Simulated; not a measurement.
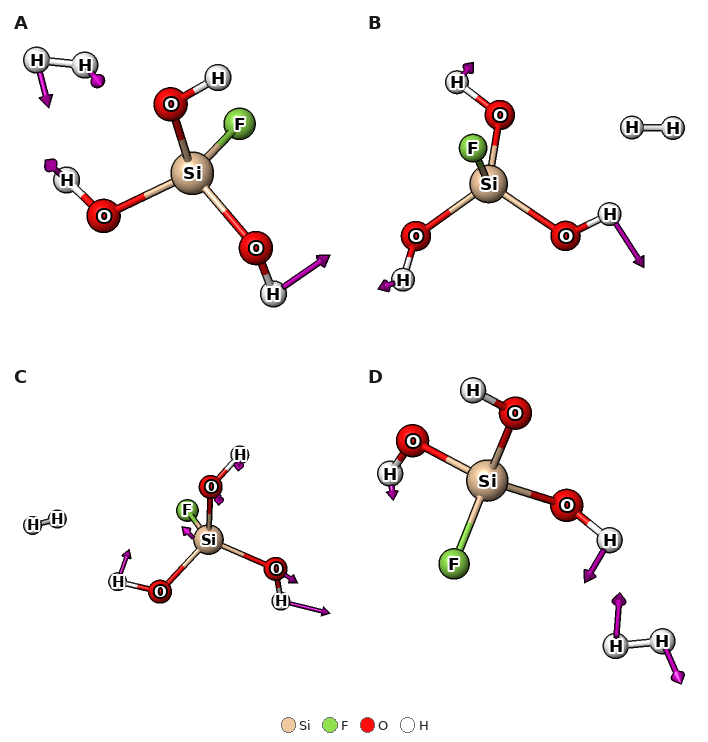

4 normal modes of one molecule or complex, as arrows. Harmonic vibrations computed with RKS PBE0-D4/def2-TZVP at a stationary point of the same level.

**Match the panels to the wavenumbers 173 cm⁻¹, 355 cm⁻¹, 842 cm⁻¹, 1021 cm⁻¹.**

A: 173 cm⁻¹
B: 842 cm⁻¹, H–O–Si bending
C: 1021 cm⁻¹
D: 355 cm⁻¹

The PBE0-D4/def2-TZVP vibrational analysis behind this (10 atoms in its input) took 83 s of wall time on 4 threads of Arm Neoverse V2. The host was shared, so the time is rough. The program was a development build.
